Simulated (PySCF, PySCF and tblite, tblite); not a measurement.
# butyl methyl sulfide (C₅H₁₂S): thermal averages from dynamics, part 4 of 4

PySCF and tblite. Atoms count from 0. Earlier steps stand in the parts before.

## 20. Shieldings, MD frame at 2475 fs, 500 K: PBE0/pcSseg-1 in chloroform

The job: settings as JSON, then the geometry in Å.

```
{"job": {"kind": "nmr", "xc": "PBE0", "basis": "pcSseg-1", "pop": false, "solvent": "chloroform"}, "charge": 0, "multiplicity": 1}
C     -2.599861    -2.813478     2.479532
C     -1.835855    -3.765039     1.583736
C     -0.436478    -3.982220     2.163843
C      0.365578    -4.964955     1.289454
S      0.436587    -4.324647    -0.412001
C      2.021832    -3.484003    -0.313719
H     -2.951768    -3.145313     3.432340
H     -1.885251    -1.897359     2.776199
H     -3.366012    -2.317753     1.878397
H     -1.797520    -3.391742     0.499060
H     -2.479093    -4.642150     1.565605
H     -0.532991    -4.405158     3.162410
H      0.023789    -2.991795     2.284404
H      1.399841    -5.242525     1.598082
H     -0.246242    -5.823019     1.168089
H      2.011604    -2.617698     0.362145
H      2.875011    -4.165363     0.070484
H      2.165711    -3.056594    -1.273354
```

The log of the run:

```text
coarse grid: 14496 points
cycle   1  E = -595.4198122979  dE =  2.965e-01  |g| = 3.516e-01  |ddm| = 3.549e+00
cycle   2  E = -595.4174478646  dE =  2.364e-03  |g| = 3.794e-01  |ddm| = 6.906e-01
cycle   3  E = -595.4555170872  dE = -3.807e-02  |g| = 3.163e-02  |ddm| = 3.364e-01
cycle   4  E = -595.4557440716  dE = -2.270e-04  |g| = 1.341e-02  |ddm| = 5.469e-02
cycle   5  E = -595.4557858175  dE = -4.175e-05  |g| = 2.874e-03  |ddm| = 1.872e-02
cycle   6  E = -595.4557874477  dE = -1.630e-06  |g| = 8.109e-04  |ddm| = 2.976e-03
final grid: 132256 points
cycle   7  E = -595.4951500735  dE = -3.742e-05  |g| = 9.047e-03  |ddm| = 2.772e-02
cycle   8  E = -595.4951400947  dE =  9.979e-06  |g| = 1.103e-02  |ddm| = 1.646e-02
cycle   9  E = -595.4951709648  dE = -3.087e-05  |g| = 3.006e-04  |ddm| = 9.198e-03
cycle  10  E = -595.4951709826  dE = -1.774e-08  |g| = 1.683e-04  |ddm| = 4.498e-04
cycle  11  E = -595.4951709894  dE = -6.814e-09  |g| = 3.667e-05  |ddm| = 1.538e-04
cycle  12  E = -595.4951709897  dE = -3.283e-10  |g| = 7.617e-06  |ddm| = 3.685e-05
converged SCF energy = -595.4951709897

GIAO shielding tensors (ppm)
atom      isotropic    diamagn.    paramagn.     s11        s22        s33       span
  0 C      164.169     258.003     -93.834    140.168    164.817    187.521     47.353
  1 C      158.513     246.376     -87.863    149.532    153.032    172.976     23.443
  2 C      148.696     243.915     -95.219    132.318    144.237    169.533     37.216
  3 C      143.834     254.574    -110.740    121.185    152.749    157.568     36.382
  4 S      585.303    1056.906    -471.603    472.501    501.473    781.935    309.433
  5 C      162.098     255.860     -93.762    137.303    160.942    188.049     50.746
  6 H       30.518      30.627      -0.109     26.706     27.743     37.106     10.401
  7 H       28.937      32.942      -4.005     24.757     28.007     34.047      9.289
  8 H       29.764      32.622      -2.859     24.732     27.403     37.156     12.424
  9 H       27.959      29.018      -1.059     21.340     29.591     32.946     11.606
 10 H       30.348      28.378       1.970     25.165     30.462     35.416     10.251
 11 H       29.945      28.157       1.788     24.963     29.348     35.526     10.563
 12 H       30.181      30.323      -0.142     25.752     30.918     33.874      8.122
 13 H       28.812      28.636       0.176     23.317     28.002     35.117     11.800
 14 H       29.620      30.572      -0.951     24.138     29.042     35.681     11.543
 15 H       29.039      34.651      -5.612     23.518     28.082     35.516     11.998
 16 H       28.250      27.580       0.669     23.481     25.565     35.703     12.221
 17 H       30.146      32.386      -2.240     24.750     26.820     38.866     14.116
```

Run time: 19 s. Hardware: 1 thread of Arm Neoverse V2, shared host; peak memory 0.99 GiB.

This run: HOMO -6.24 eV, LUMO 1.14 eV; dipole 1.92 D.

## 21. Shieldings, MD frame at 3724.5 fs, 500 K: PBE0/pcSseg-1 in chloroform

The job: settings as JSON, then the geometry in Å.

```
{"job": {"kind": "nmr", "xc": "PBE0", "basis": "pcSseg-1", "pop": false, "solvent": "chloroform"}, "charge": 0, "multiplicity": 1}
C     -1.535478    -6.520647     3.515849
C     -1.910472    -6.640455     2.037341
C     -1.143577    -5.656893     1.177602
C     -1.561637    -5.789717    -0.218874
S     -2.681259    -4.522545    -0.749621
C     -1.497679    -3.426271    -1.490213
H     -0.618844    -7.144516     3.679649
H     -1.491091    -5.513257     3.746496
H     -2.244773    -6.922841     4.277144
H     -3.013059    -6.247145     2.000056
H     -1.924372    -7.660750     1.713894
H     -0.050077    -5.863392     1.295620
H     -1.328111    -4.638046     1.576540
H     -0.786652    -5.928405    -0.948395
H     -2.275988    -6.657811    -0.447629
H     -0.647229    -3.214093    -0.762478
H     -1.223507    -3.654446    -2.458872
H     -2.078010    -2.432782    -1.454818
```

The log of the run:

```text
coarse grid: 14496 points
cycle   1  E = -595.4032531461  dE =  4.520e-01  |g| = 3.698e-01  |ddm| = 3.589e+00
cycle   2  E = -595.4002216199  dE =  3.032e-03  |g| = 3.998e-01  |ddm| = 7.259e-01
cycle   3  E = -595.4424048741  dE = -4.218e-02  |g| = 3.363e-02  |ddm| = 3.569e-01
cycle   4  E = -595.4426393746  dE = -2.345e-04  |g| = 1.735e-02  |ddm| = 6.135e-02
cycle   5  E = -595.4427075895  dE = -6.821e-05  |g| = 3.745e-03  |ddm| = 2.053e-02
cycle   6  E = -595.4427105617  dE = -2.972e-06  |g| = 1.300e-03  |ddm| = 3.953e-03
final grid: 132256 points
cycle   7  E = -595.4816795497  dE = -3.898e-05  |g| = 9.259e-03  |ddm| = 3.037e-02
cycle   8  E = -595.4816701094  dE =  9.440e-06  |g| = 1.110e-02  |ddm| = 1.722e-02
cycle   9  E = -595.4817010808  dE = -3.097e-05  |g| = 4.514e-04  |ddm| = 9.508e-03
cycle  10  E = -595.4817011251  dE = -4.432e-08  |g| = 1.926e-04  |ddm| = 6.022e-04
cycle  11  E = -595.4817011340  dE = -8.908e-09  |g| = 4.120e-05  |ddm| = 1.750e-04
cycle  12  E = -595.4817011344  dE = -3.857e-10  |g| = 1.281e-05  |ddm| = 4.471e-05
converged SCF energy = -595.4817011344

GIAO shielding tensors (ppm)
atom      isotropic    diamagn.    paramagn.     s11        s22        s33       span
  0 C      169.403     239.726     -70.323    149.358    167.632    191.219     41.861
  1 C      153.419     250.812     -97.392    130.062    158.680    171.516     41.454
  2 C      147.410     238.656     -91.246    115.166    155.018    172.046     56.880
  3 C      154.810     248.727     -93.918    138.266    143.742    182.420     44.154
  4 S      547.071    1057.768    -510.697    365.953    509.262    765.997    400.044
  5 C      166.524     259.359     -92.835    147.560    166.881    185.130     37.570
  6 H       29.634      23.984       5.651     25.082     27.546     36.274     11.192
  7 H       31.885      30.427       1.458     26.938     31.458     37.260     10.321
  8 H       29.927      20.253       9.674     25.804     26.914     37.063     11.258
  9 H       28.389      27.877       0.512     23.351     29.957     31.859      8.508
 10 H       30.800      26.968       3.832     25.601     31.072     35.727     10.126
 11 H       29.012      30.680      -1.668     24.472     28.691     33.873      9.401
 12 H       29.848      28.673       1.175     25.388     31.231     32.925      7.538
 13 H       29.861      30.025      -0.164     24.134     29.768     35.683     11.549
 14 H       27.822      29.361      -1.539     20.681     28.472     34.313     13.632
 15 H       28.277      35.829      -7.552     22.828     27.701     34.301     11.473
 16 H       30.399      34.885      -4.486     25.099     27.984     38.114     13.015
 17 H       28.185      33.840      -5.655     22.222     25.623     36.712     14.490
```

It took 18 s on 1 thread of Arm Neoverse V2, shared host; peak memory 0.92 GiB.

In short: HOMO -6.30 eV, LUMO 1.22 eV; dipole 1.94 D.

## 22. Shieldings, MD frame at 4975.5 fs, 500 K: PBE0/pcSseg-1 in chloroform

The job: settings as JSON, then the geometry in Å.

```
{"job": {"kind": "nmr", "xc": "PBE0", "basis": "pcSseg-1", "pop": false, "solvent": "chloroform"}, "charge": 0, "multiplicity": 1}
C     -1.621566    -6.738084     4.649675
C     -2.475086    -6.945164     3.412827
C     -1.746503    -6.339084     2.210693
C     -2.649129    -6.595670     0.907851
S     -3.759111    -5.236755     0.570728
C     -2.749526    -3.859413     0.166818
H     -0.626505    -7.163363     4.493101
H     -1.541404    -5.663917     5.012783
H     -1.922722    -7.260741     5.612409
H     -3.408742    -6.367003     3.493587
H     -2.736035    -7.957167     3.134641
H     -0.843174    -6.930851     2.003064
H     -1.579107    -5.227637     2.333188
H     -1.982980    -6.705535     0.002474
H     -3.155437    -7.511802     1.159277
H     -3.152717    -2.904411     0.614302
H     -1.789468    -3.897530     0.564545
H     -2.682946    -3.829215    -0.937645
```

The log of the run:

```text
coarse grid: 14496 points
cycle   1  E = -595.4177122341  dE =  2.998e-01  |g| = 3.486e-01  |ddm| = 3.555e+00
cycle   2  E = -595.4170325366  dE =  6.797e-04  |g| = 3.686e-01  |ddm| = 6.818e-01
cycle   3  E = -595.4528028025  dE = -3.577e-02  |g| = 3.420e-02  |ddm| = 3.260e-01
cycle   4  E = -595.4530698257  dE = -2.670e-04  |g| = 1.376e-02  |ddm| = 5.394e-02
cycle   5  E = -595.4531126874  dE = -4.286e-05  |g| = 3.516e-03  |ddm| = 1.790e-02
cycle   6  E = -595.4531153527  dE = -2.665e-06  |g| = 1.170e-03  |ddm| = 3.527e-03
final grid: 132256 points
cycle   7  E = -595.4928688494  dE = -2.930e-05  |g| = 9.502e-03  |ddm| = 2.556e-02
cycle   8  E = -595.4928595326  dE =  9.317e-06  |g| = 1.130e-02  |ddm| = 1.733e-02
cycle   9  E = -595.4928915788  dE = -3.205e-05  |g| = 3.836e-04  |ddm| = 9.628e-03
cycle  10  E = -595.4928916082  dE = -2.947e-08  |g| = 1.804e-04  |ddm| = 5.277e-04
cycle  11  E = -595.4928916163  dE = -8.095e-09  |g| = 3.911e-05  |ddm| = 1.775e-04
cycle  12  E = -595.4928916167  dE = -3.799e-10  |g| = 9.523e-06  |ddm| = 4.449e-05
converged SCF energy = -595.4928916167

GIAO shielding tensors (ppm)
atom      isotropic    diamagn.    paramagn.     s11        s22        s33       span
  0 C      167.789     234.095     -66.306    153.012    162.450    187.906     34.894
  1 C      159.866     262.771    -102.905    137.056    169.119    173.424     36.368
  2 C      141.806     244.763    -102.957    130.230    134.950    160.238     30.008
  3 C      144.227     263.301    -119.074    131.691    144.293    156.698     25.008
  4 S      602.757    1052.746    -449.989    421.164    610.546    776.563    355.399
  5 C      174.112     252.581     -78.468    151.448    172.728    198.162     46.714
  6 H       30.509      26.065       4.445     25.890     28.936     36.701     10.811
  7 H       29.454      28.501       0.953     24.972     27.719     35.669     10.697
  8 H       29.358      16.638      12.721     25.143     26.076     36.856     11.712
  9 H       29.545      31.831      -2.286     24.678     30.692     33.265      8.586
 10 H       30.776      29.605       1.172     25.526     30.849     35.955     10.429
 11 H       29.573      34.729      -5.156     24.705     29.383     34.631      9.926
 12 H       29.370      31.221      -1.851     24.354     30.695     33.062      8.707
 13 H       27.831      32.240      -4.409     21.361     27.811     34.322     12.961
 14 H       29.882      35.779      -5.897     24.606     30.284     34.756     10.150
 15 H       28.631      31.579      -2.948     23.396     25.567     36.931     13.536
 16 H       30.881      36.703      -5.823     25.658     30.654     36.329     10.671
 17 H       28.392      32.537      -4.145     21.268     26.418     37.491     16.223
```

It took 19 s on 1 thread of Arm Neoverse V2, shared host; peak memory 0.89 GiB.

Key values: HOMO -6.15 eV, LUMO 1.41 eV; dipole 2.27 D.

## 23. Shieldings, MD frame at 6225 fs, 500 K: PBE0/pcSseg-1 in chloroform

The job: settings as JSON, then the geometry in Å.

```
{"job": {"kind": "nmr", "xc": "PBE0", "basis": "pcSseg-1", "pop": false, "solvent": "chloroform"}, "charge": 0, "multiplicity": 1}
C     -1.542798    -3.874537     3.392866
C     -2.574856    -4.977810     2.921835
C     -2.979932    -4.728864     1.462067
C     -3.440411    -6.034343     0.863277
S     -4.764778    -6.596725     2.091277
C     -6.188504    -6.282657     0.920581
H     -0.740114    -3.890167     2.758755
H     -1.849318    -2.841930     3.253436
H     -1.319591    -4.147315     4.390508
H     -3.467216    -5.042475     3.532496
H     -2.049245    -5.945281     3.007865
H     -2.135944    -4.307546     0.851845
H     -3.795409    -4.114090     1.432625
H     -3.737047    -5.743769    -0.119930
H     -2.668792    -6.751792     0.724081
H     -7.138419    -6.291848     1.457999
H     -5.983555    -5.219729     0.657367
H     -5.990150    -6.782611    -0.009419
```

The log of the run:

```text
coarse grid: 14496 points
cycle   1  E = -595.3909088830  dE =  3.585e-01  |g| = 3.778e-01  |ddm| = 3.573e+00
cycle   2  E = -595.3916905358  dE = -7.817e-04  |g| = 3.877e-01  |ddm| = 7.129e-01
cycle   3  E = -595.4307648021  dE = -3.907e-02  |g| = 3.273e-02  |ddm| = 3.483e-01
cycle   4  E = -595.4309900881  dE = -2.253e-04  |g| = 1.613e-02  |ddm| = 5.628e-02
cycle   5  E = -595.4310510842  dE = -6.100e-05  |g| = 4.050e-03  |ddm| = 1.978e-02
cycle   6  E = -595.4310547019  dE = -3.618e-06  |g| = 1.193e-03  |ddm| = 3.868e-03
final grid: 132256 points
cycle   7  E = -595.4712260453  dE = -4.778e-05  |g| = 9.768e-03  |ddm| = 3.213e-02
cycle   8  E = -595.4712154554  dE =  1.059e-05  |g| = 1.169e-02  |ddm| = 1.758e-02
cycle   9  E = -595.4712501639  dE = -3.471e-05  |g| = 6.312e-04  |ddm| = 9.990e-03
cycle  10  E = -595.4712502593  dE = -9.539e-08  |g| = 2.153e-04  |ddm| = 8.279e-04
cycle  11  E = -595.4712502703  dE = -1.102e-08  |g| = 4.256e-05  |ddm| = 1.887e-04
cycle  12  E = -595.4712502708  dE = -4.429e-10  |g| = 1.067e-05  |ddm| = 5.218e-05
converged SCF energy = -595.4712502708

GIAO shielding tensors (ppm)
atom      isotropic    diamagn.    paramagn.     s11        s22        s33       span
  0 C      175.016     251.444     -76.427    157.998    167.144    199.907     41.909
  1 C      153.137     254.619    -101.482    133.630    151.215    174.566     40.936
  2 C      151.800     236.208     -84.408    122.903    159.135    173.363     50.460
  3 C      135.642     258.158    -122.516     94.038    140.295    172.593     78.555
  4 S      522.251    1054.838    -532.587    312.694    470.793    783.266    470.572
  5 C      161.747     275.775    -114.029    132.943    165.500    186.797     53.854
  6 H       32.519      36.863      -4.344     28.045     31.255     38.257     10.212
  7 H       31.018      34.864      -3.845     27.137     28.881     37.037      9.900
  8 H       31.178      32.086      -0.908     25.448     28.614     39.473     14.025
  9 H       28.779      31.863      -3.084     22.258     30.506     33.574     11.316
 10 H       30.621      32.131      -1.509     25.336     32.771     33.757      8.422
 11 H       29.826      34.288      -4.462     24.420     28.921     36.137     11.717
 12 H       31.281      33.610      -2.330     27.563     32.187     34.092      6.528
 13 H       29.986      32.929      -2.943     25.103     28.871     35.985     10.882
 14 H       29.324      31.060      -1.736     25.128     27.556     35.288     10.160
 15 H       29.235      28.739       0.496     24.273     25.797     37.634     13.361
 16 H       28.667      36.209      -7.542     22.446     29.045     34.510     12.064
 17 H       29.427      27.044       2.383     24.256     27.511     36.514     12.258
```

Run time: 17 s. Hardware: 1 thread of Arm Neoverse V2, shared host; peak memory 0.9 GiB.

This run: HOMO -6.24 eV, LUMO 0.67 eV; dipole 2.36 D.

## 24. Shieldings, MD frame at 7476 fs, 500 K: PBE0/pcSseg-1 in chloroform

The job: settings as JSON, then the geometry in Å.

```
{"job": {"kind": "nmr", "xc": "PBE0", "basis": "pcSseg-1", "pop": false, "solvent": "chloroform"}, "charge": 0, "multiplicity": 1}
C     -3.130975    -4.423361     2.955085
C     -3.376060    -5.879635     2.619338
C     -4.325279    -5.840526     1.436458
C     -4.994174    -7.203984     1.222972
S     -6.170883    -7.960233     2.473873
C     -7.771178    -7.487815     1.711053
H     -2.738275    -3.971001     2.051000
H     -4.128036    -3.824573     3.015642
H     -2.403625    -4.115667     3.743555
H     -3.729913    -6.313831     3.557070
H     -2.461657    -6.390131     2.255160
H     -3.783657    -5.518134     0.488047
H     -5.142882    -5.074794     1.594715
H     -5.587217    -7.278557     0.263125
H     -4.202215    -7.895867     1.297591
H     -8.504346    -8.168140     2.046729
H     -8.043656    -6.444102     1.976865
H     -7.574081    -7.522832     0.594406
```

The log of the run:

```text
coarse grid: 14496 points
cycle   1  E = -595.4172929755  dE =  2.084e-01  |g| = 3.430e-01  |ddm| = 3.521e+00
cycle   2  E = -595.4159469985  dE =  1.346e-03  |g| = 3.666e-01  |ddm| = 6.679e-01
cycle   3  E = -595.4513933034  dE = -3.545e-02  |g| = 3.273e-02  |ddm| = 3.222e-01
cycle   4  E = -595.4516364889  dE = -2.432e-04  |g| = 1.430e-02  |ddm| = 5.822e-02
cycle   5  E = -595.4516847148  dE = -4.823e-05  |g| = 3.095e-03  |ddm| = 2.029e-02
cycle   6  E = -595.4516865247  dE = -1.810e-06  |g| = 1.109e-03  |ddm| = 3.458e-03
final grid: 132256 points
cycle   7  E = -595.4912787156  dE = -2.997e-05  |g| = 8.684e-03  |ddm| = 2.564e-02
cycle   8  E = -595.4912682425  dE =  1.047e-05  |g| = 1.083e-02  |ddm| = 1.662e-02
cycle   9  E = -595.4912982468  dE = -3.000e-05  |g| = 3.461e-04  |ddm| = 9.260e-03
cycle  10  E = -595.4912982689  dE = -2.206e-08  |g| = 1.986e-04  |ddm| = 5.207e-04
cycle  11  E = -595.4912982786  dE = -9.683e-09  |g| = 3.099e-05  |ddm| = 1.785e-04
cycle  12  E = -595.4912982788  dE = -2.175e-10  |g| = 1.218e-05  |ddm| = 4.079e-05
converged SCF energy = -595.4912982788

GIAO shielding tensors (ppm)
atom      isotropic    diamagn.    paramagn.     s11        s22        s33       span
  0 C      162.492     272.816    -110.325    133.370    165.586    188.520     55.150
  1 C      162.805     263.427    -100.622    148.530    161.225    178.660     30.130
  2 C      140.177     238.019     -97.841    128.475    129.999    162.057     33.582
  3 C      130.447     231.836    -101.389     95.745    136.404    159.191     63.446
  4 S      535.450    1048.402    -512.953    411.473    447.599    747.277    335.804
  5 C      155.869     254.651     -98.782    123.624    159.684    184.298     60.674
  6 H       30.567      48.167     -17.599     26.558     28.980     36.163      9.605
  7 H       29.186      38.102      -8.916     24.799     28.594     34.165      9.366
  8 H       29.632      38.697      -9.065     25.114     26.207     37.576     12.462
  9 H       29.662      29.978      -0.316     24.414     30.260     34.311      9.897
 10 H       29.921      36.019      -6.098     25.780     27.939     36.044     10.265
 11 H       28.535      33.841      -5.306     24.169     27.845     33.590      9.420
 12 H       29.397      31.491      -2.094     24.851     31.241     32.099      7.248
 13 H       28.492      24.577       3.915     22.186     29.602     33.687     11.501
 14 H       28.946      21.178       7.769     22.458     30.335     34.045     11.586
 15 H       29.825      21.533       8.293     24.794     26.687     37.995     13.200
 16 H       28.161      30.068      -1.908     22.761     26.709     35.012     12.251
 17 H       28.759      23.995       4.764     24.425     27.238     34.614     10.189
```

Wall time 16 s (1 thread of Arm Neoverse V2, shared host); peak memory 0.99 GiB.

This run: HOMO -6.34 eV, LUMO 1.07 eV; dipole 2.29 D.

## 25. Averages over the trajectories

The job: settings as JSON, then the geometry in Å.

```
{"job": {"temperatures": [220, 350, 500], "dt": 1.5, "steps": 5000, "equilibration": 400, "friction": 0.005, "h_mass": 4.0, "frames": 6, "jobs": [{"kind": "nmr", "xc": "PBE0", "basis": "pcSseg-1", "pop": false, "solvent": "chloroform"}], "kind": "thermal"}, "charge": 0, "multiplicity": 1}
C     -2.430139     0.897797    -0.248547
C     -1.338834    -0.121134    -0.548924
C     -0.410938    -0.326252     0.645286
C      0.708542    -1.310456     0.341494
S      1.842602    -0.747014    -0.972234
C      2.760656     0.533173    -0.070831
H     -3.028791     0.578227     0.602225
H     -1.995919     1.867817    -0.015243
H     -3.087726     1.015273    -1.106260
H     -0.748889     0.213861    -1.404492
H     -1.794414    -1.077310    -0.816255
H     -0.983769    -0.711812     1.493521
H      0.013116     0.634681     0.946433
H      1.315066    -1.510041     1.225986
H      0.301641    -2.250859    -0.029563
H      3.541099     0.883140    -0.737900
H      2.100586     1.356499     0.185770
H      3.201073     0.099679     0.822918
```

The log of the run:

```text
220 K: converged  <T> = 222 K  <V> = 10.97 +- 0.46 kcal/mol (harmonic 10.49)  hops [0, 0, 0, 1, 1]
  <sigma> by class: 173.35(1.24) 160.32(1.57) 156.05(1.86) 145.29(2.15) 578.34(8.40) 168.76(2.42) 30.80(0.20) 29.94(0.09) 30.32(0.20) 28.99(0.25) 29.53(0.28)
350 K: converged  <T> = 325 K  <V> = 16.12 +- 0.29 kcal/mol (harmonic 16.69)  hops [1, 0, 0, 0, 2]
  <sigma> by class: 170.74(1.51) 160.66(3.42) 152.81(1.53) 145.31(1.61) 578.13(15.67) 169.48(1.48) 30.59(0.17) 29.98(0.25) 30.11(0.09) 29.21(0.09) 29.48(0.08)
500 K: converged  <T> = 466 K  <V> = 23.15 +- 0.51 kcal/mol (harmonic 23.85)  hops [0, 0, 0, 3, 2]
  <sigma> by class: 168.34(1.88) 158.09(1.62) 147.58(2.39) 140.00(3.84) 559.09(12.46) 164.84(2.59) 30.29(0.29) 29.79(0.17) 29.78(0.24) 28.95(0.18) 29.03(0.08)
```

Shieldings by class (ppm): at the minimum, and means over frames with standard errors:

```csv
atoms,minimum,220 K,350 K,500 K
C0,170.9,173.4 ± 1.2,170.7 ± 1.5,168.3 ± 1.9
C1,162.1,160.3 ± 1.6,160.7 ± 3.4,158.1 ± 1.6
C2,155.4,156.0 ± 1.9,152.8 ± 1.5,147.6 ± 2.4
C3,145.1,145.3 ± 2.2,145.3 ± 1.6,140.0 ± 3.8
S4,582,578 ± 8,578 ± 16,559 ± 12
C5,168.6,168.8 ± 2.4,169.5 ± 1.5,164.8 ± 2.6
"H6, H7, H8",30.67,30.80 ± 0.20,30.59 ± 0.17,30.29 ± 0.29
"H9, H10",30.15,29.94 ± 0.09,29.98 ± 0.25,29.79 ± 0.17
"H11, H12",30.24,30.32 ± 0.20,30.11 ± 0.09,29.78 ± 0.24
"H13, H14",29.13,28.99 ± 0.25,29.21 ± 0.09,28.95 ± 0.18
"H15, H16, H17",29.60,29.53 ± 0.28,29.48 ± 0.08,29.03 ± 0.08
```

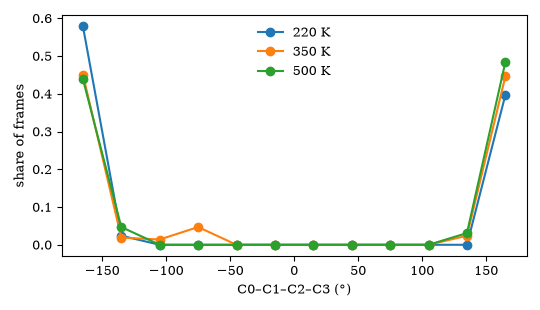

How the first torsion is spread.

## 26. What came out

The summary covers parts 1 to 4.

```
    quantity                                                        value
⟨V⟩ at 220 K  11.0 ± 0.5 kcal/mol (harmonic 10.5; mean temperature 222 K)
⟨V⟩ at 350 K  16.1 ± 0.3 kcal/mol (harmonic 16.7; mean temperature 325 K)
⟨V⟩ at 500 K  23.2 ± 0.5 kcal/mol (harmonic 23.8; mean temperature 466 K)
```

In words: The run set to 350 K averaged 325 K, a sign of poor sampling in so short a run, so the gap to the harmonic value is not anharmonicity alone. At 500 K the mean shielding of H15 lies -0.57 ppm from its value at the minimum (standard error 0.08, 6 frames). Torsions hopped only a few times, so their averages are not converged. The nuclei move classically, so zero-point motion is missing.
